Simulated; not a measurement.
# What SrLiH3 (model cell, started as cubic perovskite with Sr in the octahedra) distorts into

Which phase does SrLiH3 (model cell, started as cubic perovskite with Sr in the octahedra) fall into along its unstable mode, and how much energy does it gain?

Program: an electronic-structure code. Level of theory: DFT PBEsol, scalar-relativistic, plane waves, PAW; PAW set soft_1. Results are calculated unless marked as measured.

The structure was built from a prototype and need not be the compound's stable phase.

## 1. The structure

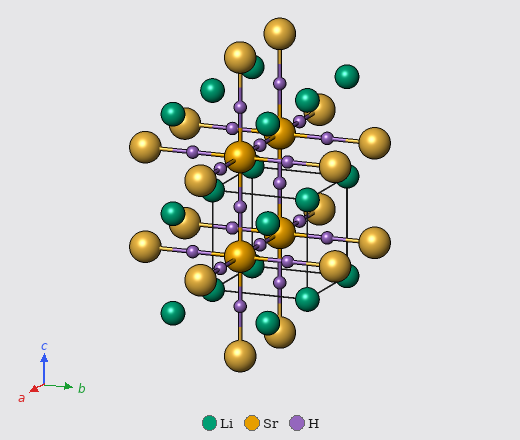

The cell as given, slightly off an axis (lithium teal, strontium orange, hydrogen purple). 2×1×2 cells are drawn. Some periodic images of atoms are drawn too.

As a file:

```cif
data_structure
_symmetry_space_group_name_H-M 'Pm-3m'
_symmetry_Int_Tables_number 221
_cell_length_a 4.5924
_cell_length_b 4.5924
_cell_length_c 4.5924
_cell_angle_alpha 90.000
_cell_angle_beta 90.000
_cell_angle_gamma 90.000
_cell_volume 96.85
loop_
_atom_site_label
_atom_site_type_symbol
_atom_site_symmetry_multiplicity
_atom_site_Wyckoff_symbol
_atom_site_fract_x
_atom_site_fract_y
_atom_site_fract_z
_atom_site_occupancy
Li1 Li 1 a 0.00000 0.00000 0.00000 1
Sr1 Sr 1 b 0.50000 0.50000 0.50000 1
H1 H 3 c 0.50000 0.50000 0.00000 1
```

## 2. The dispersion

The cell comes from relaxations at this level that are not shown. Stability and thermal properties need the whole zone. Linear response on a 4×4×4 q mesh gives force constants as far as a supercell of that size would, and the tensors from the zone-centre run are typed in so that the long-range dipole term is interpolated apart.

The input, input.yaml:

```yaml
crystal:
  lattice:
    - [4.5923518809, 0.0, 0.0]
    - [0.0, 4.5923518809, 0.0]
    - [0.0, 0.0, 4.5923518809]
  atoms:
    - { symbol: Li, position: [0.0, 0.0, 0.0] }
    - { symbol: Sr, position: [0.5, 0.5, 0.5] }
    - { symbol: H, position: [0.5, 0.5, 0.0] }
    - { symbol: H, position: [0.5, 0.0, 0.5] }
    - { symbol: H, position: [0.0, 0.5, 0.5] }
kpoints:
  mp_grid: { grid: [8, 8, 8] }
hamiltonian:
  xc: pbesol
  pseudopotentials: { kind: paw, paw: { folder: soft_1 }, xc_functional: pbe }
scf:
  occupations: { method: fixed }
output:
  eigenvalues: true
phonons:
  method: dfpt
  qmesh: [4, 4, 4]
  temperatures: { t_max: 1000, t_step: 50 }
  qpath:
    path:
      - [[0.0, 0.0, 0.0], [0.0, 0.5, 0.0], [0.5, 0.5, 0.0], [0.0, 0.0, 0.0], [0.5, 0.5, 0.5], [0.0, 0.5, 0.0]]
      - [[0.5, 0.5, 0.5], [0.5, 0.5, 0.0]]
    npoints: 10
  non_analytic_term:
    high_frequency_dielectric_tensor: [[3.8413, 0.0, 0.0], [0.0, 3.8413, 0.0], [0.0, 0.0, 3.8413]]
    born_effective_charges:
      - { species: Li, tensor: [[1.4247, 0.0, 0.0], [0.0, 1.4247, 0.0], [0.0, 0.0, 1.4247]] }
      - { species: Sr, tensor: [[1.5962, 0.0, 0.0], [0.0, 1.5962, 0.0], [0.0, 0.0, 1.5962]] }
      - { species: H, tensor: [[-1.0174, 0.0, 0.0], [0.0, -1.0174, 0.0], [0.0, 0.0, -0.986]] }
      - { species: H, tensor: [[-1.0174, 0.0, 0.0], [0.0, -0.986, 0.0], [0.0, 0.0, -1.0174]] }
      - { species: H, tensor: [[-0.986, 0.0, 0.0], [0.0, -1.0174, 0.0], [0.0, 0.0, -1.0174]] }
    source: "zone-centre run at this cell"
```

Launch:

```bash
$ dft run input.yaml --threads 8 --pin off --max-ram 16384MiB --backend cpu --events-out ev --progress --plain --runs-dir out
```

Numbers of over 12 decimals in the logs are rounded to 6 here.

Log:

```text
Engine: dft, x86_64-unknown-linux-gnu
Pseudopotentials: kind: paw
Pseudopotential: Li, paw, valence charge 3, recommended cutoff 420 eV (normal), soft_1/Li.paw
Pseudopotential: Sr, paw, valence charge 10, recommended cutoff 420 eV (normal), soft_1/Sr.paw
Pseudopotential: H, paw, valence charge 1, recommended cutoff 420 eV (normal), soft_1/H.paw
Functional definition: PBEsol
  exchange = pbesol_x
  correlation = pbesol_c
Crystal: 5 atoms, lattice volume = 96.851 Å³
Basis set: ecut = 420 eV, 1863 PW (Γ), exchange–correlation on 64×64×64 points (8 copies of the dense FFT grid, shifted against one another)
Bands: 13, of which v1, the nominal top of the filled ones, is band 8 counted from 1 (7 counted from 0)
Symmetry: 48 space group operations
k-points: 35 of 512
Non-local potential: Li, projectors of the file, l = 0: 3, l = 1: 2, l = 2: 1
Non-local potential: Sr, projectors of the file, l = 0: 3, l = 1: 2, l = 2: 2
Non-local potential: H, projectors of the file, l = 0: 2, l = 1: 1
PAW form: soft (Blöchl's): semilocal exchange-correlation on the pseudo side does not see the compensation charge
PAW frozen core: Sr, regenerated for the run's functional, and the local potential with it (the file was generated under x = pbe(κ = 0.804, μ = 0.219515), c = pbe(β = 0.066725))
PAW one-centre angular grid: Li, 110 points (default); XC on 64 Gauss nodes
PAW one-centre angular grid: Sr, 110 points (default); XC on 64 Gauss nodes
PAW one-centre angular grid: H, 110 points (default); XC on 64 Gauss nodes
Initial density: superposition of atomic densities (chi_scale 0.1, normalization cell, long waves kept (reshape's long-wave potential 0.00 eV rms))
Initial wavefunctions: pseudopotential atomic-orbital guess
Functional: x = pbesol(κ = 0.804, μ = 0.123457), c = pbesol(β = 0.046)
SCF iter   1: F=—  HF=-3743.739632 eV  |F-HF|=—  |Δ(HF+E_count)|=         —  Δρ=5.12e-2  dr2=3.90e0  ethr=3.10e-3  ⟨swp⟩=5.8  Hψ=2712  notcnv=0  defer=47
preconditioner: auto → Resta (q_TF=auto, 2.021 Å⁻¹)  ε∞=2.8  [insulator: Δε(μ)=3.078 eV  Ē_g=6.814 eV  n_scr=18 (ndim 8)  ℏωp=9.2 eV  f_vac=0.000  ε∞_Penn≈2.8]
SCF iter   2: F=—  HF=-3742.616168 eV  |F-HF|=—  |Δ(HF+E_count)|=    1.12e0  Δρ=2.02e-2  dr2=8.79e-1  ethr=3.10e-3  ⟨swp⟩=2.4  Hψ=974  notcnv=0  defer=82
SCF iter   3: F=—  HF=-3742.338712 eV  |F-HF|=—  |Δ(HF+E_count)|=   2.77e-1  Δρ=4.52e-3  dr2=2.53e-2  ethr=3.10e-3  ⟨swp⟩=2.6  Hψ=676  notcnv=0  defer=84
SCF iter   4: F=—  HF=-3742.336237 eV  |F-HF|=—  |Δ(HF+E_count)|=   2.48e-3  Δρ=6.81e-4  dr2=1.30e-3  ethr=1.58e-4  ⟨swp⟩=3.1  Hψ=747  notcnv=0  defer=95
SCF iter   5: F=—  HF=-3742.336102 eV  |F-HF|=—  |Δ(HF+E_count)|=   1.35e-4  Δρ=2.07e-4  dr2=7.18e-5  ethr=8.11e-6  ⟨swp⟩=2.5  Hψ=659  notcnv=0  defer=93
SCF iter   6: F=—  HF=-3742.336107 eV  |F-HF|=—  |Δ(HF+E_count)|=   4.77e-6  Δρ=2.38e-5  dr2=6.60e-7  ethr=4.49e-7  ⟨swp⟩=2.0  Hψ=552  notcnv=0  defer=90
SCF iter   7: F=—  HF=-3742.336111 eV  |F-HF|=—  |Δ(HF+E_count)|=   4.70e-6  Δρ=6.12e-6  dr2=2.20e-8  ethr=4.13e-9  ⟨swp⟩=2.3  Hψ=697  notcnv=0  defer=87
SCF iter   8: F=—  HF=-3742.336111 eV  |F-HF|=—  |Δ(HF+E_count)|=   1.45e-9  Δρ=8.74e-7  dr2=4.14e-10  ethr=1.38e-10  ⟨swp⟩=2.3  Hψ=693  notcnv=0  defer=87
SCF iter   9: F=—  HF=-3742.336111 eV  |F-HF|=—  |Δ(HF+E_count)|=  1.18e-10  Δρ=1.59e-7  dr2=2.59e-11  ethr=2.59e-12  ⟨swp⟩=2.8  Hψ=749  notcnv=0  defer=87
SCF iter  10: F=-3742.336111 eV  HF=-3742.336111 eV  |F-HF|=9.09e-13  |Δ(HF+E_count)|=  1.18e-11  Δρ=3.32e-8  dr2=6.26e-13  ethr=1.00e-12  ⟨swp⟩=14.1  Hψ=3559  notcnv=0
SCF 1 converged in 10 iterations: F = -3742.336111 eV  dr2 = 6.26e-13
  greatest PAW one-centre occupation: 0.999 electrons in one spin orbital (limit 2), on the Li atom at site 0 (counted from 0), in its partial waves of l = 0
NSCF: frozen V_eff on 35 k-points
NSCF: frozen V_eff on 125 k-points
DFPT response loops at q = (0, 0, 0) (fractional): preconditioner auto → none (the input reference at scf.mixing.eps_inf says where Resta's filter doesn't serve); β = 0.50; Broyden in place of MSR1
NSCF: frozen V_eff on 400 k-points
DFPT response loops at q = (0, 0, 0.25) (fractional): preconditioner auto → Resta (q_TF=auto, 2.021 Å⁻¹)  ε∞=6.0 (no band partly filled); β = 1.00, the filter's whole step (`scf.mixing.beta` (0.50) is not read by the response loops at its default; to damp them type it under 1.00, their step now; it binds the ground state too); Broyden in place of MSR1
NSCF: frozen V_eff on 250 k-points
DFPT response loops at q = (0, 0, -0.5) (fractional): mixed as the last ones told, above
NSCF: frozen V_eff on 640 k-points
DFPT response loops at q = (0, 0.25, 0.25) (fractional): mixed as the last ones told, above
NSCF: frozen V_eff on 400 k-points
DFPT response loops at q = (0, 0.25, -0.5) (fractional): mixed as the last ones told, above
NSCF: frozen V_eff on 250 k-points
DFPT response loops at q = (0, -0.5, -0.5) (fractional): mixed as the last ones told, above
NSCF: frozen V_eff on 1024 k-points
DFPT response loops at q = (0.25, 0.25, 0.25) (fractional): mixed as the last ones told, above
NSCF: frozen V_eff on 640 k-points
DFPT response loops at q = (0.25, 0.25, -0.5) (fractional): mixed as the last ones told, above
NSCF: frozen V_eff on 400 k-points
DFPT response loops at q = (0.25, -0.5, -0.5) (fractional): mixed as the last ones told, above
NSCF: frozen V_eff on 250 k-points
DFPT response loops at q = (-0.5, -0.5, -0.5) (fractional): mixed as the last ones told, above
SCF converged after 10 iterations
Free energy (F): -3742.336111 eV
Harris-Foulkes:  -3742.336111 eV  (|F-HF|=9.09e-13)
Internal energy: -3742.336111 eV  (E = F + TS)
E sigma→0 (E₀):  -3742.336111 eV
Fermi energy:    0.738026 eV
--- Per-component energies (eV) ---
  E_band       = -243.462352
  E_kinetic    = 286.947527
  E_local      = -1053.219490  (includes V_loc(G=0)·N_el)
  E_nonlocal   = 216.412918
  E_hartree    = 283.489548
  E_xc         = -207.372334
  E_vxc        = -199.048531  (∫ρ·V_xc dr)
  E_paw        = -2664.141198  (= ΣΔE_a)
  E_vpaw       = -61.531470  (= ΣTr[D̂ρ^β])
  E_aug_tail   = -0.002412  (compensation charges beyond the density's cutoff)
  E_ewald      = -604.585018
  E_core_change = 0.134348  (= ΣΔE_core)
  E_smearing   = -0.000000  (= −TS)
  E_closure    = 0.000000  (closes the sum)
  Σ components = -3742.336111   (vs F -3742.336111, Δ=0.00e0)
--- Band table (eV; the first three rows and the last of 35) ---
  k-point 0: bands = [... 4 lower, -14.1250, -2.5123, -0.2674, -0.2674, 5.8806, 5.8806, 5.8806, 6.0263, ... 1 higher]
  k-point 1: bands = [... 4 lower, -14.1241, -2.4050, -0.2470, -0.2257, 5.1991, 5.7756, 5.7756, 6.6173, ... 1 higher]
  k-point 2: bands = [... 4 lower, -14.1221, -2.1250, -0.1966, -0.1523, 4.6703, 5.5500, 5.5500, 6.9602, ... 1 higher]
  k-point 34: bands = [... 4 lower, -14.2346, 0.7380, 0.7380, 0.7380, 3.0032, 3.0032, 3.0032, 5.1840, ... 1 higher]
--- Phonons (Γ-DFPT): 4 representative perturbations + reference (Σ response iterations 13) ---
  ASR residual: 4.126e-5 → 0.000e0 eV/Å²; symmetrization residual: 1.535e-7 eV/Å²
  ASR residual per site (eV/Å²): 4.96e-7 4.13e-5 7.34e-6 7.34e-6 7.34e-6
  Γ frequencies (cm⁻¹): -421.12 -421.12 -421.12 -419.01 -419.01 -419.01 0.00 0.00 0.00 241.57 241.57 241.57 1287.21 1287.21 1287.21
--- Phonons (arbitrary-q DFPT): 10 irreducible q on the 4×4×4 mesh ---
  q = [0.0000, 0.0000, 0.0000] (star 1, of the zone-centre solve; hermiticity 4.51e-8, symmetrization 1.10e-13): -421.12 -421.12 -421.12 -419.01 -419.01 -419.01 -0.00 -0.00 0.00 241.57 241.57 241.57 1287.21 1287.21 1287.21
  q = [0.0000, 0.0000, 0.2500] (star 6, 9 solved perturbations in 1560 linear systems a pass and spin channel, the states on 200 of 512 k-point pairs; hermiticity 8.69e-8, symmetrization 6.52e-14): -409.74 -409.74 -380.72 -380.72 -359.67 37.15 37.15 86.87 139.79 211.85 211.85 431.98 1286.85 1286.85 1351.29
  q = [0.0000, 0.0000, -0.5000] (star 3, 9 solved perturbations in 975 linear systems a pass and spin channel, the states on 125 of 512 k-point pairs; hermiticity 8.10e-8, symmetrization 4.15e-8): -396.83 -396.83 -346.99 -346.99 -295.08 71.30 71.30 115.64 161.84 174.44 174.44 452.35 1286.48 1286.48 1362.63
  q = [0.0000, 0.2500, 0.2500] (star 12, 9 solved perturbations in 2460 linear systems a pass and spin channel, the states on 320 of 512 k-point pairs; hermiticity 6.43e-8, symmetrization 2.33e-14): -478.14 -380.44 -370.62 -357.00 -308.48 37.05 88.19 96.70 171.66 216.97 307.44 451.07 1286.51 1296.26 1357.13
  q = [0.0000, 0.2500, -0.5000] (star 12, 15 solved perturbations on 200 of 512 k-point pairs; hermiticity 7.92e-8, symmetrization 5.82e-9): -495.16 -370.48 -340.79 -323.31 -319.46 68.22 94.91 102.03 120.89 305.34 321.36 472.63 1286.16 1299.07 1367.38
  q = [0.0000, -0.5000, -0.5000] (star 3, 9 solved perturbations in 975 linear systems a pass and spin channel, the states on 125 of 512 k-point pairs; hermiticity 5.47e-8, symmetrization 1.25e-9): -553.53 -361.66 -361.66 -282.15 -282.15 -136.41 64.15 123.99 123.99 378.49 378.49 488.24 1285.84 1306.65 1375.75
  q = [0.2500, 0.2500, 0.2500] (star 8, 4 solved perturbations in 1376 linear systems a pass and spin channel, the states on 512 of 512 k-point pairs; hermiticity 4.28e-8, symmetrization 5.30e-14): -491.81 -465.52 -465.52 -280.29 -280.29 -135.78 108.73 112.93 112.93 377.16 377.16 469.02 1295.73 1295.73 1362.99
  q = [0.2500, 0.2500, -0.5000] (star 12, 9 solved perturbations in 2460 linear systems a pass and spin channel, the states on 320 of 512 k-point pairs; hermiticity 1.21e-7, symmetrization 6.43e-8): -508.71 -478.74 -471.80 -294.20 -272.68 -173.14 109.92 118.21 146.65 416.65 426.41 491.12 1295.22 1300.40 1372.56
  q = [0.2500, -0.5000, -0.5000] (star 6, 9 solved perturbations in 1560 linear systems a pass and spin channel, the states on 200 of 512 k-point pairs; hermiticity 7.72e-8, symmetrization 4.02e-8): -556.65 -495.71 -495.71 -283.36 -283.36 -224.40 116.43 146.76 146.76 473.72 473.72 507.34 1296.70 1306.09 1380.84
  q = [-0.5000, -0.5000, -0.5000] (star 1, 4 solved perturbations in 350 linear systems a pass and spin channel, the states on 125 of 512 k-point pairs; hermiticity 5.76e-8, symmetrization 2.47e-8): -559.76 -559.76 -559.76 -280.45 -280.45 -280.45 149.25 149.25 149.25 522.64 522.64 522.64 1305.53 1305.53 1388.56
  sum rule: each row above includes the acoustic sum rule's correction from the zone centre's row sums; it moved no ω² by more than (1.41 cm⁻¹)²
  mesh force constants: q→R imaginary residual 8.35e-19; ASR residual 4.126e-5 → 0.000e0 eV/Å²; symmetrization residual 7.105e-15 eV/Å²
  interpolated dispersion: 63 rows × 15 modes
  density of states and harmonic sums: on the 16×16×16 q-mesh, interpolated from the force constants of a 4×4×4 supercell (with the dipole–dipole term of supplied tensors)
  largest difference from the sums on the solved wave vectors: F 1.22e-3 eV, S 4.67e-6 and C_V 2.72e-6 eV/K
  zero-point energy: 0.338391 eV/cell   skipped modes (ω ≤ 0): 917, of them read as no rigid motion or as one in doubt: 914 (5.555e0 modes/cell left out, lowest -559.76 cm⁻¹)   left out of the sums: 3.70e-1 of the cell's modes: C_V's classical limit lies that fraction below 3 k_B per atom; for a crystal, a wire or a layer, F and S can be off by more, and a phonons.interpolated_qmesh denser along its periods is the remedy for the sampling
```

Elapsed: 2.1 min, on 8 threads of Intel Xeon at 2.60GHz (Ice Lake), shared host; peak memory 1.5 GiB.

Numbers from this step:

| Property | Result |
| --- | --- |
| gap on the k-mesh | 1.663 eV |
| volume per atom | 19.37 Å³ |
| sum-rule residual before enforcement | 4.13e-5 eV/Å² |
| lowest frequency on the path | -559.8 cm⁻¹ |
| point group | m-3m |
| highest frequency on the path or at a solved wavevector | 1389 cm⁻¹ |
| highest optical mode at the zone centre (no LO-TO term) | 1287 cm⁻¹ |
| lowest optical zone-centre mode | -421.1 cm⁻¹ |
| lowest mode on the q mesh (acoustic modes at Γ apart) | -559.8 cm⁻¹ |

Frequencies (cm⁻¹) solved at each irreducible wavevector; negative means imaginary. Frequencies by wavevector, by row:

```
q in reciprocal lattice units  star  mode 1  mode 2  mode 3  mode 4  mode 13  mode 14  mode 15
                        0 0 0     1  -421.1  -421.1  -421.1    -419     1287     1287     1287
                     0 0 0.25     6  -409.7  -409.7  -380.7  -380.7     1287     1287     1351
                     0 0 -0.5     3  -396.8  -396.8    -347    -347     1286     1286     1363
                  0 0.25 0.25    12  -478.1  -380.4  -370.6    -357     1286     1296     1357
                  0 0.25 -0.5    12  -495.2  -370.5  -340.8  -323.3     1286     1299     1367
                  0 -0.5 -0.5     3  -553.5  -361.7  -361.7  -282.1     1286     1307     1376
               0.25 0.25 0.25     8  -491.8  -465.5  -465.5  -280.3     1296     1296     1363
               0.25 0.25 -0.5    12  -508.7  -478.7  -471.8  -294.2     1295     1300     1373
               0.25 -0.5 -0.5     6  -556.6  -495.7  -495.7  -283.4     1297     1306     1381
               -0.5 -0.5 -0.5     1  -559.8  -559.8  -559.8  -280.4     1306     1306     1389
```

Interpolated from a 4×4×4 q mesh, with the LO-TO term (at Γ the limit along the path; where Γ stands inside the path, tables give the limit on arrival). The phonon branches at the labelled points (cm⁻¹):

```
    point  branch 1  branch 2  branch 3  branch 4  branch 12  branch 13  branch 14  branch 15
        Γ      -421      -421      -421      -419        412       1287       1287       1341
        X      -397      -397      -347      -347        452       1286       1286       1363
        M      -554      -362      -362      -282        488       1286       1307       1376
        Γ      -421      -421      -421      -419        412       1287       1287       1341
        R      -560      -560      -560      -280        523       1306       1306       1389
        X      -397      -397      -347      -347        452       1286       1286       1363
jump to R      -560      -560      -560      -280        523       1306       1306       1389
        M      -554      -362      -362      -282        488       1286       1307       1376
```

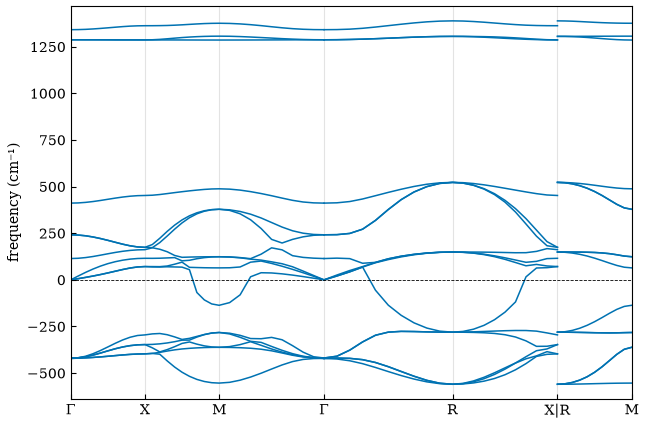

Phonon branches along the path.

Symmetry leaves 10 wavevectors to solve. The lowest mode among them, the acoustic zeros apart, lies at q = (-0.5, -0.5, -0.5) and is imaginary, 559.8i cm⁻¹, so the energy falls along it.

## 3. The mode frozen in, largest atomic shift 0 Å

The mode followed lies at q = (0.25, -0.5, -0.5) with frequency 556.6i cm⁻¹, one of the unstable modes though not the softest. At small amplitude the distorted cell has space group no. 140 by a symmetry search on the positions. The undistorted cell that holds it gives the zero of energy on the same k mesh.

System of this step: SrLiH3 (model cell, started as cubic perovskite with Sr in the octahedra). Symmetry: Pm-3m, No. 221, cubic system. Conventional cell: a = 4.592 Å, b = 4.592 Å, c = 4.592 Å, α = 90.00°, β = 90.00°, γ = 90.00°. Nearest to Li lie 12 H at 3.25 Å. Sr has 6 H at 2.30 Å nearest. H has 2 Sr at 2.30 Å nearest. Nearest to H lie 2 Sr at 2.30 Å. Farther neighbours are not listed.

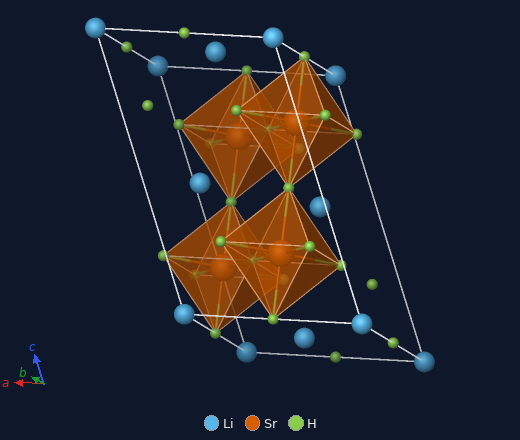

The cell of this step (lithium blue, strontium orange, hydrogen green). Bonds to atoms that aren't drawn are left out. Some periodic images of atoms are drawn too.

The input, input.yaml:

```yaml
crystal:
  lattice:
    - [0.0, -4.5923518809, -4.5923518809]
    - [0.0, -4.5923518809, 4.5923518809]
    - [-9.1847037618, -4.5923518809, 0.0]
  atoms:
    - { symbol: Li, position: [0.75, 0.75, 0.5] }
    - { symbol: Li, position: [0.25, 0.25, 0.5] }
    - { symbol: Li, position: [0.5, 0.5, 0.0] }
    - { symbol: Li, position: [0.0, 0.0, 0.0] }
    - { symbol: Sr, position: [0.375, 0.875, 0.25] }
    - { symbol: Sr, position: [0.875, 0.375, 0.25] }
    - { symbol: Sr, position: [0.125, 0.625, 0.75] }
    - { symbol: Sr, position: [0.625, 0.125, 0.75] }
    - { symbol: H, position: [0.625, 0.625, 0.25] }
    - { symbol: H, position: [0.125, 0.125, 0.25] }
    - { symbol: H, position: [0.375, 0.375, 0.75] }
    - { symbol: H, position: [0.875, 0.875, 0.75] }
    - { symbol: H, position: [0.625, 0.125, 0.25] }
    - { symbol: H, position: [0.125, 0.625, 0.25] }
    - { symbol: H, position: [0.375, 0.875, 0.75] }
    - { symbol: H, position: [0.875, 0.375, 0.75] }
    - { symbol: H, position: [0.25, 0.75, 0.5] }
    - { symbol: H, position: [0.75, 0.25, 0.5] }
    - { symbol: H, position: [0.0, 0.5, 0.0] }
    - { symbol: H, position: [0.5, 0.0, 0.0] }
kpoints:
  mp_grid: { grid: [4, 4, 4] }
hamiltonian:
  xc: pbesol
  pseudopotentials: { kind: paw, paw: { folder: soft_1 }, xc_functional: pbe }
scf:
  occupations: { method: gaussian, width: 0.02 }
output:
  forces: true
  stress: true
  eigenvalues: true
```

Log:

```text
[...]
Crystal: 20 atoms, lattice volume = 387.405 Å³
Basis set: ecut = 420 eV, 7503 PW (Γ), exchange–correlation on 90×90×144 points (8 copies of the dense FFT grid, shifted against one another)
Bands: 52, of which v1, the nominal top of the filled ones, is band 32 counted from 1 (31 counted from 0)
Symmetry: 64 space group operations
[...]
k-points: 13 of 64
[...]
k-point 0: bands = [... 28 lower, 0.4736, 0.4736, 0.4736, 0.4736, 2.6464, 2.6464, 3.9297, 3.9297, ... 4 higher]
  k-point 1: bands = [... 28 lower, 0.3347, 0.4710, 0.6485, 0.6485, 2.4662, 2.8792, 3.2596, 3.2596, ... 4 higher]
  k-point 2: bands = [... 28 lower, 0.2843, 0.7381, 0.7383, 0.7383, 2.4012, 3.0032, 3.0032, 3.0033, ... 4 higher]
  k-point 12: bands = [... 28 lower, 0.1893, 0.1893, 0.2213, 0.2213, 2.6528, 2.6528, 4.0955, 4.0955, ... 4 higher]
[key lines of the parts left out:]
SCF converged after 8 iterations
Free energy (F): -14969.343969 eV
Fermi energy:    1.569722 eV
P = ⅓ Tr σ = -0.0012 GPa (-0.012 kbar)
```

Elapsed: 2.2 s, on 8 threads; peak memory 1.3 GiB.

This step gave:

* pressure: -0.001227 GPa
* energy from the undistorted cell: 0 meV/atom

At this level the gap is 1.66 eV on the k-mesh of the self-consistent run, which can miss the band edges.

[end of part 1 of 3]

[Logs are printed without paths, hosts, clocks, repeated set-up lines and the standing remarks that a program may print on its own settings, such as how far it seeks lower states.]

[Hosts, paths, dates, database ids (printed as entryN), source tags and the programs' standing remarks are cut or masked in the printed files.]
